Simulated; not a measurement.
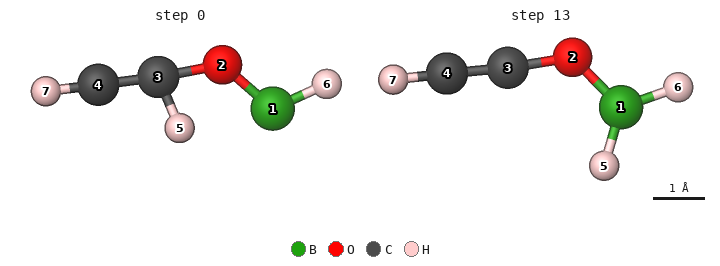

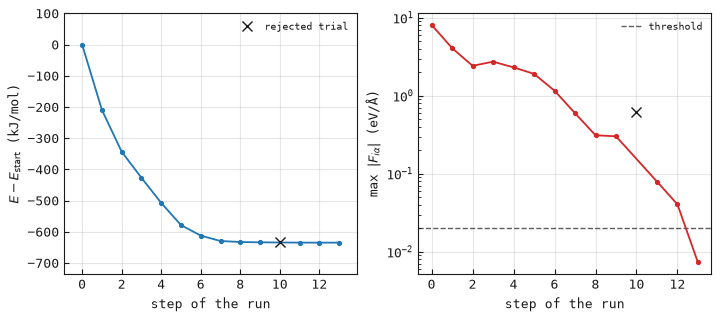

First and last geometry of a relaxation of C2H3BO, with the history of the run. A ball-and-stick model, seen face on.

The run was meant to prepare an end point of a later path (hydrogen shift) calculation, from a guessed geometry; whether the relaxed structure still is that end point isn't judged here.

Method: RKS r2SCAN-D4/def2-SVP.

Input
```yaml
crystal:
  periodic: [false, false, false]
  atoms:
    - { symbol: B, position_ang: [-0.77025, 1.27012, 0.19093] }
    - { symbol: O, position_ang: [0.22812, 0.48364, 0.58221] }
    - { symbol: C, position_ang: [0.59825, -0.65261, 0.09075] }
    - { symbol: C, position_ang: [0.9805, -1.71596, -0.30616] }
    - { symbol: H, position_ang: [-0.11673, -0.31169, -0.65804] }
    - { symbol: H, position_ang: [-0.8932, 2.25466, 0.81426] }
    - { symbol: H, position_ang: [1.33069, -2.63613, -0.65841] }
basis:
  gaussian: { orbitals: def2-SVP }
hamiltonian:
  xc: r2scan
  dispersion: d4
relax:
  f_tol: 0.02
  max_steps: 50
```

Launched with:
```bash
dft run input.yaml --threads 2 --pin off --max-ram 3072MiB --backend cpu --events-out ev --progress --plain --runs-dir out
```

Did the run converge, and what did it change?

It converged. The atom that moves furthest after the best rigid fit is H5 (1.48 Å). Largest moves by element: H 1.48 Å, C 0.31 Å, B 0.26 Å, O 0.25 Å. Near-neighbour distances that change, for instance: C3–H5 1.090 → 2.710 Å, B1–H5 1.910 → 1.205 Å, B1–O2 1.330 → 1.374 Å, B1–H6 1.172 → 1.201 Å. New bonds form: B1–H5 (1.91 → 1.20 Å). Bonds break: C3–H5 (1.09 → 2.71 Å). Among the angles between lasting bonds that change: B1–O2–C3 128.6° → 125.0°. Over 12 accepted moves (13 points after the start) the energy falls by 634.6 kJ/mol. The largest force component goes from 8.1 to 0.0073 eV/Å. The line search rejected the trial step at point 10 of the run, counted from 0. Cost: 10 s on 2 threads of AMD EPYC 9R45 96-Core Processor (Zen 5) (shared host), peak memory 0.17 GiB.
